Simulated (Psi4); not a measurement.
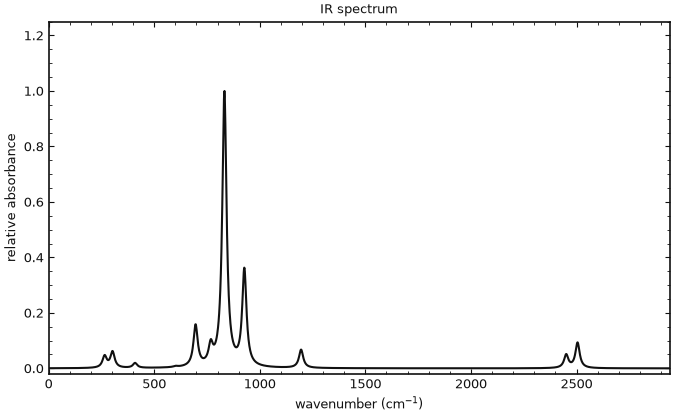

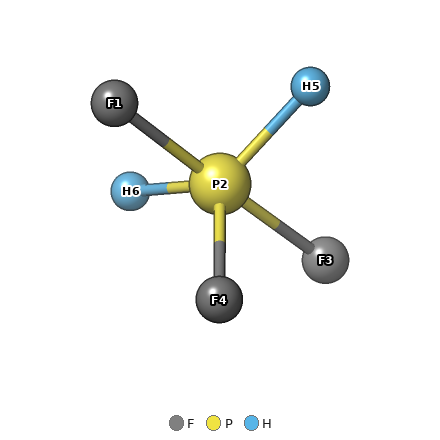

Infrared spectrum of PH₂F₃, SMILES F[PH2](F)F. Unscaled harmonic wavenumbers and double-harmonic intensities, PBE/pcseg-1 (dispersion D4), Psi4 1.11, at a geometry relaxed at this level, isolated molecule. Lorentzian lines of 24 cm⁻¹ full width. Close modes add up in the curve.

**Which lines are the most intense?**

832.5 cm⁻¹ (413.3 km/mol), 926.9 cm⁻¹ (144.2 km/mol) and 696.0 cm⁻¹ (61.9 km/mol).

**List the modes.**

```tsv
cm⁻¹	km/mol
265.3	17.5
302.8	24.0
409.4	7.3
601.7	1.4
696.0	61.9
767.8	27.5
832.5	413.3
926.9	144.2
1124.8	0.0
1195.6	27.4
2450.9	19.7
2504.7	38.1
```

Note: double-zeta basis.

Cost: the Psi4 run behind this (6 atoms in its input) needed 1.7 min of wall time on one thread of Intel Xeon 6975P-C (Granite Rapids). Launch command: `psi4 -n 1 job.inp job.out`. The host was shared with other jobs, which can slow a run.
